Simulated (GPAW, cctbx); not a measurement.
# TiSb: does the functional change the density? PBE, LDA and r²SCAN

TiSb in the hexagonal space group P6₃/mmc, with a = 4.056 Å and c = 6.222 Å. The same cell was run with PBE, LDA and r²SCAN in GPAW, and the bars show how far three structure factors of the conventional cell lie from those by PBE. The geometry is the one relaxed with PBE. Core electrons are frozen as in free atoms, for r²SCAN as in those by PBE.

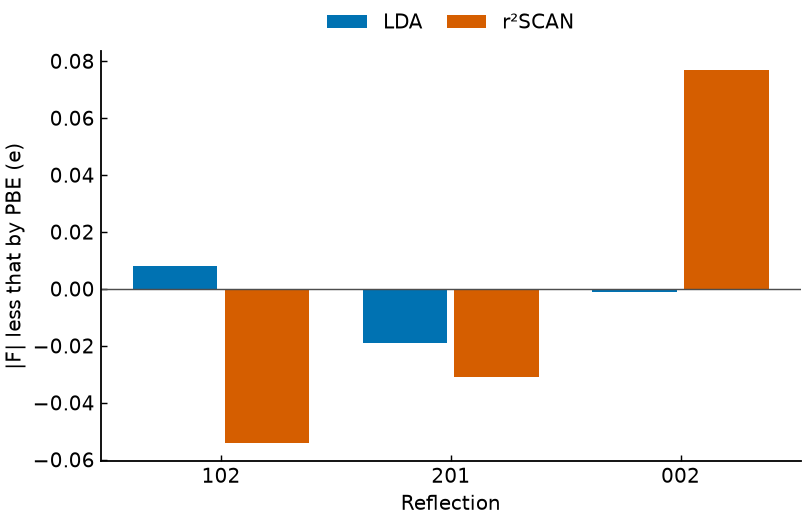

```
functional  F(102) (e)  F(201) (e)  F(002) (e)
       PBE      70.846      61.513      52.537
       LDA      70.854      61.494      52.536
    r²SCAN      70.792      61.482      52.614
```

The largest difference is 0.077 e, by r²SCAN on 002. For comparison, bonding itself changes |F| of 002 by 0.251 e with PBE, so the functional matters on that scale. The structure is taken as given: this run doesn't tell whether it is the form that the compound takes at room conditions.

Values given without a source come from calculations.

Measured cost of the runs behind these results (TiSb), on shared hosts:

| program | run | level | atoms | k-mesh | cutoff | hardware | runs | wall time |
| --- | --- | --- | --- | --- | --- | --- | --- | --- |
| GPAW | SCF and density | PBE | 4 | 7×7×4 | 450 eV | 4 MPI ranks of Arm Neoverse N1 | 1 | 25 s |
| cctbx | structure factors | – | – | – | – | 1 thread of Arm Neoverse N1 | 3 | 0.52 to 0.54 s each |
| GPAW | SCF and density | LDA | 4 | 7×7×4 | 450 eV | 4 MPI ranks of Arm Neoverse N1 | 1 | 23 s |
| GPAW | SCF and density | r2SCAN | 4 | 7×7×4 | 450 eV | 4 MPI ranks of Arm Neoverse N1 | 1 | 60 s |

Each time is that of one step. Some steps read the files of earlier runs, which need not all be listed here.
